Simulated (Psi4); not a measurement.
# PF3: single-point calculation

The run: single-point calculation of PF3. Method and program: wB97X-D/aug-cc-pVDZ, RKS (Psi4 1.11).

The geometry comes from this level: PBE0-D4/def2-TZVP.

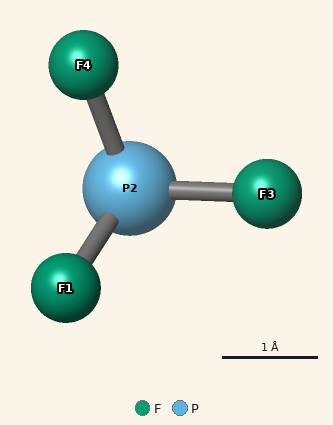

Figure 1. The structure (ball-and-stick view, seen at a tilt; atoms are numbered from 1 in the order of the input). Bond lengths as drawn: F–P 1.57 Å.

### The input (run.py)
```python
import psi4

psi4.set_memory('1600 MB')
psi4.set_num_threads(1)
psi4.set_output_file('f3p.out', False)

molecule = psi4.geometry("""
0 1
F      0.834400    -0.663200     0.874500
P     -0.297500     0.314600     0.392300
F     -1.061900    -0.696500    -0.536900
F      0.525000     1.045200    -0.730000
units angstrom
symmetry c1
""")

psi4.set_options({
    'basis': 'aug-cc-pVDZ',
    'scf_type': 'df',
    'orbital_optimizer_package': 'ooo',
})

e, wfn = psi4.energy('wb97x-d', return_wfn=True)
print(f'total energy {e:.8f} hartree = {e * 27.211386:.5f} eV')
```

Launched with:
```bash
python run.py
```

### Log
```
Psi4 1.11 release

   => Loading Basis Set <=

    Name: AUG-CC-PVDZ
    Role: ORBITAL
    Keyword: BASIS

   => WB97X-D: Empirical Dispersion <=

    Chai and Head-Gordon Dispersion Correction

        s6 =       1.000000

         ---------------------------------------------------------
                                   SCF
                              RKS Reference
                        1 Threads,   1525 MiB Core
         ---------------------------------------------------------

  ==> Geometry <==

    Molecular point group: c1
    Full point group: C1

    Geometry (in Angstrom), charge = 0, multiplicity = 1:

       Center              X                  Y                   Z               Mass
    ------------   -----------------  -----------------  -----------------  -----------------
         F            0.874899157753    -0.706048605211     0.821117161124    18.998403162730
         P           -0.257000842247     0.271751394789     0.338917161124    30.973761998420
         F           -1.021400842247    -0.739348605211    -0.590282838876    18.998403162730
         F            0.565499157753     1.002351394789    -0.783382838876    18.998403162730

  Running in c1 symmetry.

  Rotational constants: A =      0.25828  B =      0.25827  C =      0.15876 [cm^-1]
  Rotational constants: A =   7743.11269  B =   7742.64727  C =   4759.56530 [MHz]
  Nuclear repulsion =  190.762092500676346

  Charge       = 0
  Multiplicity = 1
  Electrons    = 42
  Nalpha       = 21
  Nbeta        = 21

  ==> Algorithm <==

  SCF Algorithm Type is DF.
  DIIS enabled.
  MOM disabled.
  Fractional occupation disabled.
  Guess Type is SAD.
  Energy threshold   = 1.00e-06
  Density threshold  = 1.00e-06
  Integral threshold = 1.00e-12

  ==> Primary Basis <==

  Basis Set: AUG-CC-PVDZ
    Blend: AUG-CC-PVDZ
    Number of shells: 38
    Number of basis functions: 96
    Number of Cartesian functions: 104
    Spherical Harmonics?: true
    Max angular momentum: 2

  ==> DFT Potential <==

   => LibXC <=

    Version 7.1.2

   => Composite Functional: WB97X-D <=

    wB97X-D Hyb-GGA Exchange-Correlation Functional

    Deriv               =              1
    GGA                 =           TRUE
    Meta                =          FALSE

    Exchange Hybrid     =           TRUE
    MP2 Hybrid          =          FALSE

   => Exchange-Correlation Functionals <=

    1.0000   wB97X-D range-separated functional

   => Exact (HF) Exchange <=

    0.7780            HF,LR [omega = 0.2000]
    0.2220               HF

   => LibXC Density Thresholds  <==

    XC_HYB_GGA_XC_WB97X_D:  1.00E-14

   => Molecular Quadrature <=

    Radial Scheme          =       TREUTLER
    Pruning Scheme         =           NONE
    Nuclear Scheme         =       TREUTLER

    Blocking Scheme        =         OCTREE
    BS radius alpha        =              1
    Pruning alpha          =              1
    Radial Points          =             75
    Spherical Points       =            302
    Total Points           =          88462
    Total Blocks           =            705
    Max Points             =            256
    Max Functions          =             96
    Weights Tolerance      =       1.00E-15

   => Loading Basis Set <=

    Name: (AUG-CC-PVDZ AUX)
    Role: JKFIT
    Keyword: DF_BASIS_SCF

  ==> Integral Setup <==

  DFHelper Memory: AOs need 0.082 GiB; user supplied 0.897 GiB.
  SCF_SUBTYPE=INCORE selected. In-core MEM_DF algorithm will be used.
  Using in-core AOs.

  ==> MemDFJK: Density-Fitted J/K Matrices <==

    J tasked:                   Yes
    K tasked:                   Yes
    wK tasked:                  Yes
    Omega:                2.000E-01
    Memory [MiB]:               918
    Algorithm:                 Core
    Schwarz Cutoff:           1E-12
    Mask sparsity (%):       0.0000
    Fitting Condition:        1E-10

   => Auxiliary Basis Set <=

  Basis Set: (AUG-CC-PVDZ AUX)
    Blend: AUG-CC-PVDZ-JKFIT
    Number of shells: 124
    Number of basis functions: 386
    Number of Cartesian functions: 453
    Spherical Harmonics?: true
    Max angular momentum: 3

  Cached 100.0% of DFT collocation blocks in 0.221 [GiB].

  Minimum eigenvalue in the overlap matrix is 2.4435577820E-03.
  Reciprocal condition number of the overlap matrix is 4.1092429632E-04.
    Using symmetric orthogonalization.

  ==> Pre-Iterations <==

  SCF Guess: Superposition of Atomic Densities via on-the-fly atomic UHF (no occupation information).

   -------------------------
    Irrep   Nso     Nmo
   -------------------------
     A         96      96
   -------------------------
    Total      96      96
   -------------------------

  ==> Iterations <==

                           Total Energy        Delta E     RMS |[F,P]|

   @DF-RKS iter SAD:  -640.54497170369029   -6.40545e+02   0.00000e+00
   @DF-RKS iter   1:  -640.81839559985281   -6.40818e+02   5.63612e-03 ADIIS+DIIS
   @DF-RKS iter   2:  -640.81839559985281    0.00000e+00   6.47753e-03 EDIIS+DIIS
   @DF-RKS iter   3:  -640.91414101282146   -9.57454e-02   2.12667e-04 EDIIS+DIIS
   @DF-RKS iter   4:  -640.91433131255337   -1.90300e-04   4.58320e-05 DIIS
   @DF-RKS iter   5:  -640.91434129504376   -9.98249e-06   1.11371e-05 DIIS
   @DF-RKS iter   6:  -640.91434209148531   -7.96442e-07   3.82397e-06 DIIS
   @DF-RKS iter   7:  -640.91434214823528   -5.67500e-08   1.07012e-06 DIIS
   @DF-RKS iter   8:  -640.91434215307231   -4.83703e-09   2.17843e-07 Converged
  Energy and wave function converged.

  ==> Post-Iterations <==

   Electrons on quadrature grid:
      Ntotal   =   42.0000072408 ; deviation = 7.241e-06

    Orbital Energies [Eh]
    ---------------------

    Doubly Occupied:

       1A    -77.433941     2A    -24.879936     3A    -24.879916
       4A    -24.879910     5A     -6.844365     6A     -4.993258
       7A     -4.993253     8A     -4.985450     9A     -1.400901
      10A     -1.346295    11A     -1.346277    12A     -0.785048
      13A     -0.664953    14A     -0.664945    15A     -0.632114
      16A     -0.588755    17A     -0.588743    18A     -0.548215
      19A     -0.548203    20A     -0.534655    21A     -0.413620

    Virtual:

      22A      0.045379    23A      0.045380    24A      0.078113
      25A      0.084832    26A      0.116877    27A      0.116880
      28A      0.212791    29A      0.218382    30A      0.218384
      31A      0.249257    32A      0.249267    33A      0.253467
      34A      0.296014    35A      0.324392    36A      0.324397
      37A      0.332033    38A      0.354792    39A      0.368853
      40A      0.368860    41A      0.390803    42A      0.439822
      43A      0.439828    44A      0.476528    45A      0.476537
      46A      0.638784    47A      0.761919    48A      0.761943
      49A      0.777678    50A      0.777686    51A      0.796411
      52A      0.909959    53A      0.957513    54A      0.957556
      55A      1.082868    56A      1.163600    57A      1.163615
      58A      1.193822    59A      1.256560    60A      1.256570
      61A      1.380947    62A      1.380950    63A      1.394950
      64A      1.397277    65A      1.402359    66A      1.402366
      67A      1.503871    68A      1.503878    69A      1.541896
      70A      1.589186    71A      1.589217    72A      1.625544
      73A      1.746298    74A      1.746310    75A      1.798215
      76A      1.937529    77A      1.937536    78A      2.062048
      79A      2.962058    80A      2.962129    81A      2.968297
      82A      4.405923    83A      4.422655    84A      4.422657
      85A      4.487359    86A      4.522073    87A      4.522086
      88A      4.542516    89A      4.561343    90A      4.561363
      91A      4.621193    92A      4.621228    93A      4.671043
      94A      4.759680    95A      4.776452    96A      4.776459

    Final Occupation by Irrep:
              A
    DOCC [    21 ]
    NA   [    21 ]
    NB   [    21 ]

  @DF-RKS Final Energy:  -640.91463376204524

   => Energetics <=

    Nuclear Repulsion Energy =            190.7620925006763457
    One-Electron Energy =               -1268.4915949243084015
    Two-Electron Energy =                 476.1053888504252996
    DFT Exchange-Correlation Energy =     -39.2902285798673176
    Empirical Dispersion Energy =          -0.0002916089711328
    VV10 Nonlocal Energy =                  0.0000000000000000
    Total Energy =                       -640.9146337620452414

Computation Completed

Properties will be evaluated at   0.000000,   0.000000,   0.000000 [a0]

Properties computed using the SCF density matrix

 Multipole Moments:

 ------------------------------------------------------------------------------------
     Multipole            Electronic (a.u.)      Nuclear  (a.u.)        Total (a.u.)
 ------------------------------------------------------------------------------------

 L = 1.  Multiply by 2.5417464519 to convert [e a0] to [Debye]
 Dipole X            :         -0.0539207           -0.1588038           -0.2127245
 Dipole Y            :          0.0572004            0.1679184            0.2251188
 Dipole Z            :          0.0712838            0.2094209            0.2807047
 Magnitude           :                                                    0.4180016

 ------------------------------------------------------------------------------------

	total time  =          6 seconds =       0.10 minutes
```

### Standard output
```
total energy -640.91463376 hartree = -17440.17549 eV
```

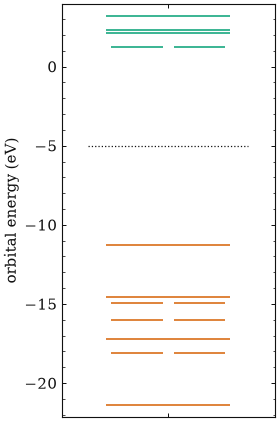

Figure 2. Orbital energies near the frontier; the dotted line parts filled from empty levels, and levels within 0.02 eV of each other stand side by side. Highest filled −11.26 eV, lowest empty 1.23 eV, 12.49 eV apart.

### Summary

- outcome: converged
- total energy: −640.914634 hartree
- dispersion energy: −0.000292 hartree
- basis functions: 96
- HOMO: −11.26 eV
- LUMO: 1.23 eV
- dipole moment: 1.06 D
- hardware: 1 thread of AMD EPYC (Zen 3), 64 GiB of memory available, shared host
- wall time: 7.5 s
- peak memory: 0.54 GiB
